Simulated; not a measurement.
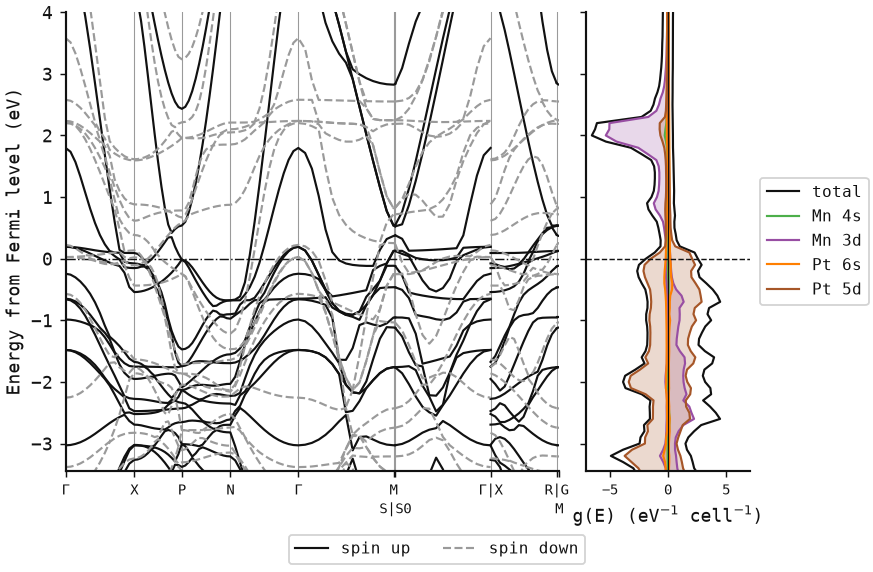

Band structure and density of states. Energies are counted from the Fermi level. The partial curves are projected on Löwdin-orthogonalised atomic shells. Spin-down states are drawn negative.

System: MnPt2, space group I4/mmm, 3 atoms in the cell.

```xyz
3
Lattice="-2.4864 2.4864 2.5340 2.4864 -2.4864 2.5340 2.4864 2.4864 -2.5340" Properties=species:S:1:pos:R:3 pbc="T T T"
Mn    0.0000    0.0000    0.0000
Pt    0.0000    2.4864    0.0000
Pt    2.4864    0.0000    0.0000
```

Method: DFT PBE, scalar-relativistic, plane waves, PAW, spin-polarised, 14×14×14 k mesh, 420 eV cutoff.

> Does this material conduct, going by its bands?

A metal: bands cross the Fermi level along this path.

> What do the unequal spin channels mean for the moment?

The two spin channels differ: the cell has a net moment of 4.4 μB, with spin up in the majority.

The structure is an invented one, so it need not be a known or stable phase. Spin-orbit coupling is left out, which matters for Pt.

Cost: the run behind this (3 atoms in its input, 2 SCF iterations) took 33 s of wall time on 4 threads of Arm Neoverse V1, with a peak memory of 0.93 GiB. The host was shared, and the program was a development build.
